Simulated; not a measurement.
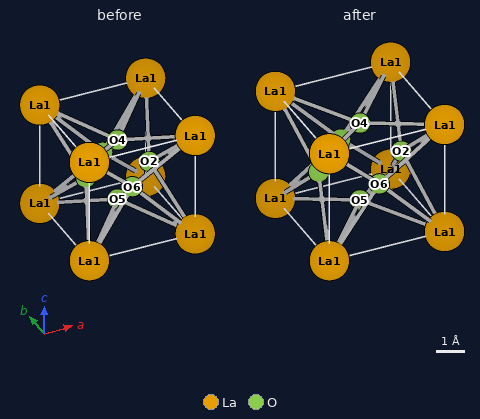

The structure of a crystal of LaO$_{6}$ (a generated structure, set up in Pm-3m) (coarse preliminary run) before (left) and after (right) a relaxation, at one scale.

Style: ball-and-stick. Shown: the cell of the calculation, from a free direction.

Computed with an electronic-structure code, DFT PBE, scalar-relativistic, plane waves, PAW. Set-up: plane-wave cutoff 420 eV; k-point mesh 4 × 4 × 4; occupations gaussian; smearing width 0.1 eV; no spin polarisation; cell and atoms relaxed; force threshold 0.04 eV/Å; at most 70 steps.

### Describe what moved and what it gained.

The energy falls by 1312 meV per atom in 8 accepted moves (10 points after the start). Largest force component: 7.9 eV/Å at the start, 0.0055 eV/Å at the end. The pressure goes from 36.07 to 0.13 GPa. The SCF was repeated twice at an unchanged geometry on a basis and grid sized afresh for the cell, which shifted the energy by 36.2 meV per atom at most. The largest moves relative to the cell, 0.28 Å, are those of O atoms. La stays in place. The volume changes by +28.8 %, with a = b = c 4.302 → 4.681 Å (+8.8 %). Near-neighbour distances that change, for instance: O–O 1.825 → 2.378 Å, O–O 1.722 → 1.318 Å, La–O 3.162 → 3.375 Å. New near contacts form: O–O (1.72 → 1.32 Å). Among the angles between lasting bonds that change: La–O–La 148.4° → 157.5°, La–O–La 85.7° → 87.8°. The space group stays Pm-3m (No. 221).

Limits of the set-up: an odd number of electrons was run without spin polarisation, which fails if the electron would localise.

The PBE cell relaxation behind this (7 atoms in its input) took 27 s (wall time) on one thread of Arm Neoverse V1, with a peak memory of 0.36 GiB. The command was `dft run input.yaml --threads 1 --pin off --max-ram 2048MiB --backend cpu --events-out ev --progress --plain --runs-dir out`. The host was shared, so the time is rough. The program was a development build.
